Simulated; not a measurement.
# The potential across H/Al(100)

A slab of H/Al(100) between vacuum on both sides (r²SCAN, 10 × 10 k-points in the plane). The curve is the electrostatic potential energy of an electron, averaged over planes parallel to the surface; zero is the Fermi level.

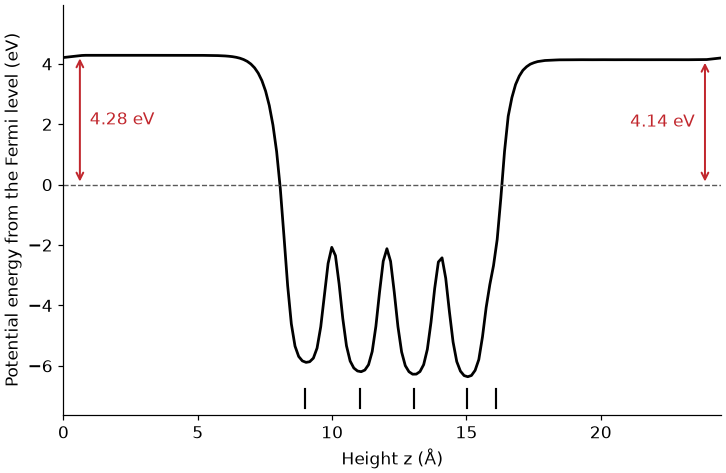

Away from the slab the potential is flat, and its height above the Fermi level is the work function: 4.14 eV on the upper face and 4.28 eV on the lower one. The difference of 0.14 eV is the step that the slab's dipole makes between its two sides. The ticks at the foot mark the five atomic layers, the adsorbate among them, 7.1 Å from the first to the last. There is one H atom to 8.2 Å² of surface. H sits on the upper face alone, at bridge sites; whether it would rather sit elsewhere isn't told here. The lower face is bare. Near the atoms the curve depends on how their cores are smoothed; only its flat parts count here. With so few layers the work function can still change by about a tenth of an eV as the slab grows.

Values given without a source come from calculations.

Run time: 33 s on 4 threads of Arm Neoverse V2, shared host (relaxation of atoms, r2SCAN, Al4H, 5 atoms, k-mesh 10×10×1, cutoff 500 eV).
